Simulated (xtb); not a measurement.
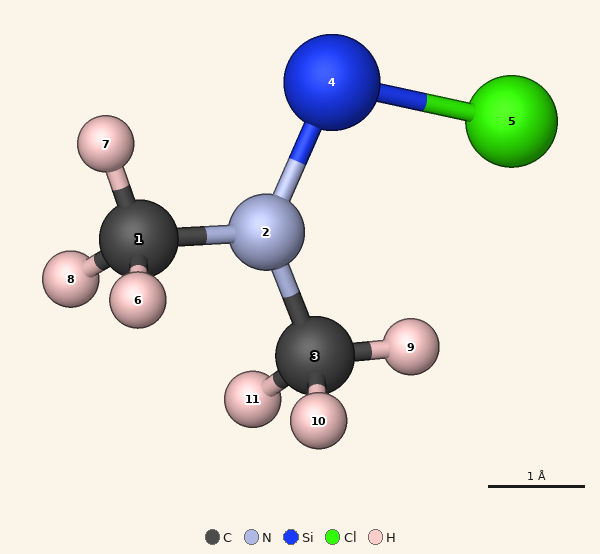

Figure 1. The structure (ball-and-stick view, seen at an oblique angle; atoms are numbered from 1 in the order of the input). Bond lengths as drawn: Cl–Si 2.11 Å, C–H 1.09 to 1.10 Å, C–N 1.44 to 1.45 Å and N–Si 1.71 Å.

# C2H6ClNSi: energy and gradient calculation

The run: energy and gradient calculation of C2H6ClNSi, SMILES CN(C)[Si]Cl. Method and program: GFN1-xTB (xtb 6.7.1).

The geometry comes from this level: PBE0-D4/def2-TZVP.

### Input (struc.tmol)
```
$coord
     -0.420086117504      2.483856018208     -0.906501621983  c
      0.049888769690     -0.204090421460     -0.638349484899  n
      0.175744529590     -0.995696695065      1.970984347985  c
      0.350355223506     -1.861758177981     -3.396404763790  si
      0.984736283542     -5.558440422974     -2.046762365582  cl
      1.083946905085      3.591613472464     -0.012472192423  h
     -0.501722286088      2.999940222843     -2.906209807062  h
     -2.219105388148      3.012601387878     -0.027401028807  h
      0.541784479930     -3.014491114003      2.096084217435  h
      1.684879812716      0.018708288634      2.963657481251  h
     -1.606267205932     -0.579767975035      2.942303576042  h
$end
```

Launch command:
```bash
xtb struc.tmol --gfn 1 --json --grad | tee out.txt
```

### The program's output
```
* xtb version 6.7.1
   ID    Z sym.   atoms
    1    6 c      1, 3
    2    7 n      2
    3   14 si     4
    4   17 cl     5
    5    1 h      6-11

           -------------------------------------------------
          |                Calculation Setup                |
           -------------------------------------------------

          program call               : xtb struc.tmol --gfn 1 --json --grad
          coordinate file            : struc.tmol
          omp threads                :                     1

           -------------------------------------------------
          |                 G F N 1 - x T B                 |
           -------------------------------------------------

      * Hamiltonian:
        H0-scaling (s, p, d)           1.850000    2.250000    2.000000
        zeta-weighting                 0.000000
      * Dispersion:
        s8                             2.400000
        a1                             0.630000
        a2                             5.000000
        s9                             0.000000
      * Repulsion:
        kExp                           1.500000
        rExp                           1.000000
      * Coulomb:
        alpha                          2.000000
        third order                    atomic
        anisotropic                    false
      * Halogen bond correction:
        rad-scale                      1.300000
        damping                        0.440000

          ...................................................
          :                      SETUP                      :
          :.................................................:
          :  # basis functions                  44          :
          :  # atomic orbitals                  42          :
          :  # shells                           24          :
          :  # electrons                        30          :
          :  # halogen bonds                     1          :
          :  max. iterations                   250          :
          :  Hamiltonian                  GFN1-xTB          :
          :  restarted?                      false          :
          :  GBSA solvation                  false          :
          :  PC potential                    false          :
          :  electronic temp.          300.0000000     K    :
          :  accuracy                    1.0000000          :
          :  -> integral cutoff          0.2500000E+02      :
          :  -> integral neglect         0.1000000E-07      :
          :  -> SCF convergence          0.1000000E-05 Eh   :
          :  -> wf. convergence          0.2000000E-04 e    :
          :  Broyden damping             0.4000000          :
          :  net charge                          0          :
          :  unpaired electrons                  0          :
          ...................................................

 iter      E             dE          RMSdq      gap      omega  full diag
   1    -16.8904047 -0.168904E+02  0.697E+00    3.52       0.0  T
   2    -16.9282149 -0.378102E-01  0.438E+00    3.99       1.0  T
   3    -16.9271468  0.106810E-02  0.908E-01    3.85       1.0  T
   4    -16.9302377 -0.309089E-02  0.170E-01    3.89       1.0  T
   5    -16.9302985 -0.607903E-04  0.381E-02    3.89       1.0  T
   6    -16.9303009 -0.237667E-05  0.944E-03    3.89       3.2  T
   7    -16.9303012 -0.290782E-06  0.264E-03    3.90      11.4  T
   8    -16.9303012 -0.369665E-07  0.327E-04    3.90      92.2  T
   9    -16.9303012 -0.108809E-08  0.816E-05    3.90     369.5  T
  10    -16.9303012 -0.219167E-10  0.148E-05    3.90    2039.4  T

   *** convergence criteria satisfied after 10 iterations ***

         #    Occupation            Energy/Eh            Energy/eV
      -------------------------------------------------------------
         1        2.0000           -0.8752041             -23.8155
       ...           ...                  ...                  ...
         9        2.0000           -0.5039248             -13.7125
        10        2.0000           -0.4834049             -13.1541
        11        2.0000           -0.4571521             -12.4397
        12        2.0000           -0.4560536             -12.4099
        13        2.0000           -0.4478819             -12.1875
        14        2.0000           -0.3834622             -10.4345
        15        2.0000           -0.3740555             -10.1786 (HOMO)
        16                         -0.2308991              -6.2831 (LUMO)
        17                         -0.1749686              -4.7611
        18                         -0.1313717              -3.5748
        19                         -0.1153877              -3.1399
        20                         -0.1084616              -2.9514
       ...                                ...                  ...
        42                          1.1151267              30.3441
      -------------------------------------------------------------
                  HL-Gap            0.1431564 Eh            3.8955 eV
             Fermi-level           -0.3024773 Eh           -8.2308 eV

 SCC (total)                   0 d,  0 h,  0 min,  0.010 sec
 SCC setup                      ...        0 min,  0.000 sec (  0.732%)
 Dispersion                     ...        0 min,  0.000 sec (  0.312%)
 classical contributions        ...        0 min,  0.000 sec (  0.166%)
 integral evaluation            ...        0 min,  0.002 sec ( 24.995%)
 iterations                     ...        0 min,  0.003 sec ( 26.116%)
 molecular gradient             ...        0 min,  0.005 sec ( 46.484%)
 printout                       ...        0 min,  0.000 sec (  1.118%)

         :::::::::::::::::::::::::::::::::::::::::::::::::::::
         ::                     SUMMARY                     ::
         :::::::::::::::::::::::::::::::::::::::::::::::::::::
         :: total energy             -16.792997710876 Eh    ::
         :: gradient norm              0.033404835475 Eh/a0 ::
         :: HOMO-LUMO gap              3.895484014879 eV    ::
         ::.................................................::
         :: SCC energy               -16.930301193731 Eh    ::
         :: -> electrostatic           0.017855799128 Eh    ::
         :: repulsion energy           0.141802168293 Eh    ::
         :: dispersion energy         -0.004498685438 Eh    ::
         :: halogen bond corr.         0.000000000000 Eh    ::
         :: add. restraining           0.000000000000 Eh    ::
         :: total charge               0.000000000000 e     ::
         :::::::::::::::::::::::::::::::::::::::::::::::::::::

           -------------------------------------------------
          |                Property Printout                |
           -------------------------------------------------

    * Orbital Energies and Occupations

         #    Occupation            Energy/Eh            Energy/eV
      -------------------------------------------------------------
         1        2.0000           -0.8752041             -23.8155
       ...           ...                  ...                  ...
         3        2.0000           -0.6288042             -17.1106
         4        2.0000           -0.6110537             -16.6276
         5        2.0000           -0.5568514             -15.1527
         6        2.0000           -0.5410534             -14.7228
         7        2.0000           -0.5287671             -14.3885
         8        2.0000           -0.5121683             -13.9368
         9        2.0000           -0.5039248             -13.7125
        10        2.0000           -0.4834049             -13.1541
        11        2.0000           -0.4571521             -12.4397
        12        2.0000           -0.4560536             -12.4099
        13        2.0000           -0.4478819             -12.1875
        14        2.0000           -0.3834622             -10.4345
        15        2.0000           -0.3740555             -10.1786 (HOMO)
        16                         -0.2308991              -6.2831 (LUMO)
        17                         -0.1749686              -4.7611
        18                         -0.1313717              -3.5748
        19                         -0.1153877              -3.1399
        20                         -0.1084616              -2.9514
        21                         -0.0768733              -2.0918
        22                         -0.0507487              -1.3809
        23                         -0.0442522              -1.2042
        24                         -0.0396360              -1.0786
        25                         -0.0214306              -0.5832
        26                         -0.0144863              -0.3942
       ...                                ...                  ...
        42                          1.1151267              30.3441
      -------------------------------------------------------------
                  HL-Gap            0.1431564 Eh            3.8955 eV
             Fermi-level           -0.3024773 Eh           -8.2308 eV

  Mulliken/CM5 charges         n(s)   n(p)   n(d)
     1c     0.06205 -0.01981   0.982  2.956  0.000
     2n    -0.31674 -0.54831   1.462  3.855  0.000
     3c     0.05796 -0.02542   0.979  2.963  0.000
     4si    0.30917  0.29488   1.681  1.441  0.570
     5cl   -0.21795 -0.18021   1.903  5.314  0.001
     6h     0.01530  0.07611   0.985  0.000  0.000
     7h     0.01561  0.08033   0.984  0.000  0.000
     8h     0.01530  0.07611   0.985  0.000  0.000
     9h     0.03169  0.09677   0.968  0.000  0.000
    10h     0.01378  0.07477   0.986  0.000  0.000
    11h     0.01382  0.07479   0.986  0.000  0.000

Wiberg/Mayer (AO) data.
largest (>0.10) Wiberg bond orders for each atom

 ---------------------------------------------------------------------------
     #   Z sym  total        # sym  WBO       # sym  WBO       # sym  WBO
 ---------------------------------------------------------------------------
     1   6 c    3.982 --     8 h    0.984     6 h    0.984     2 n    0.972
                             7 h    0.971
     2   7 n    3.326 --     4 si   1.351     1 c    0.972     3 c    0.969
     3   6 c    3.976 --    10 h    0.985    11 h    0.985     9 h    0.980
                             2 n    0.969
     4  14 si   2.793 --     2 n    1.351     5 cl   1.286
     5  17 cl   1.338 --     4 si   1.286
     6   1 h    1.009 --     1 c    0.984
     7   1 h    1.031 --     1 c    0.971
     8   1 h    1.009 --     1 c    0.984
     9   1 h    1.021 --     3 c    0.980
    10   1 h    1.007 --     3 c    0.985
    11   1 h    1.007 --     3 c    0.985
 ---------------------------------------------------------------------------

Topologies differ in total number of bonds
Writing topology from bond orders to xtbtopo.mol

 dipole moment from electron density (au)
     X       Y       Z
  -0.2077   1.1898   0.1509  total (Debye):    3.094

           -------------------------------------------------
          | TOTAL ENERGY              -16.792997710876 Eh   |
          | GRADIENT NORM               0.033404835475 Eh/α |
          | HOMO-LUMO GAP               3.895484014879 eV   |
           -------------------------------------------------

------------------------------------------------------------------------
------------------------------------------------------------------------
 total:
 *  cpu-time:     0 d,  0 h,  0 min,  0.016 sec
 * ratio c/w:     1.000 speedup
 SCF:
 *  cpu-time:     0 d,  0 h,  0 min,  0.010 sec
 * ratio c/w:     1.000 speedup
```

### Standard error
```
normal termination of xtb
```

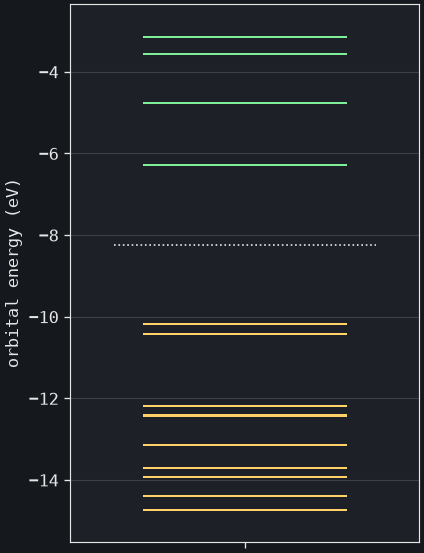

Figure 2. Orbital energies near the frontier; the dotted line parts filled from empty levels, and levels within 0.02 eV of each other stand side by side. Highest filled −10.18 eV, lowest empty −6.28 eV, 3.90 eV apart.

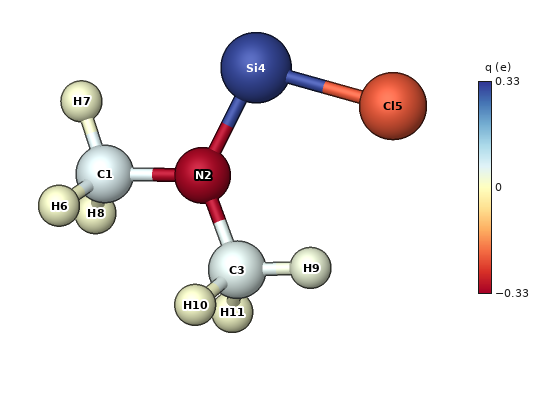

Figure 3. Mulliken charges, as the colour of each atom (ball-and-stick view, seen at a tilt; atoms are numbered from 1 in the order of the input). By element: C +0.06, N −0.32, Si +0.31, Cl −0.22 and H +0.01 to +0.03 e.

### Results in brief

- outcome: converged
- electrons treated: 30
- total energy: −16.792998 hartree
- dispersion energy: −0.004499 hartree
- basis functions: 44
- largest force: 1.119 eV/Å
- HOMO: −10.18 eV
- LUMO: −6.28 eV
- dipole moment: 3.09 D
- hardware: 1 thread of Intel Xeon (Sapphire Rapids), 16 GiB of memory available, shared host
- peak memory: 0.07 GiB
